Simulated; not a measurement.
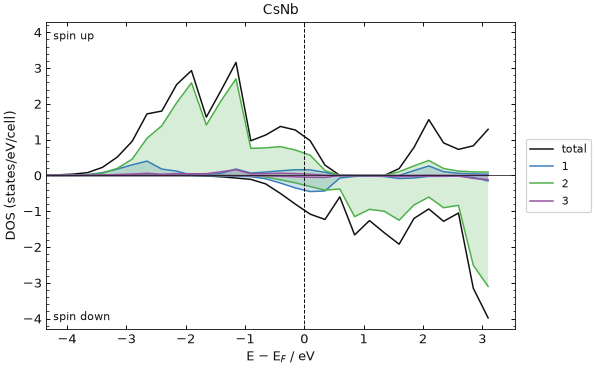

Density of states. Energies are counted from the Fermi level. The partial curves are projected on Löwdin-orthogonalised atomic shells. Spin-down states are drawn negative.

The material is CsNb, space group Pm-3m, 2 atoms in the cell, a structure borrowed from another compound.

Method: DFT with HSE06, PAW plane waves, spin-polarised, 5×5×5 k mesh, 420 eV cutoff.

**The numbered curves are projections. Which is which? The candidates: Cs 5p, Nb 4d, Nb 5s.**

1 is Nb 5s; 2 is Nb 4d; 3 is Cs 5p.

**What is the density of states at the Fermi level?**

It is a metal. The density of states at the Fermi level is about 2.1 per eV and cell (mean within 0.25 eV), or 1 per atom.

The structure was built from a prototype or by substitution, so it need not be a known phase. The cell is at 7 GPa in this functional.

The run behind this (2 atoms in its input) took 43 s (wall time) on 2 threads (processor not recorded). The program was a development build.
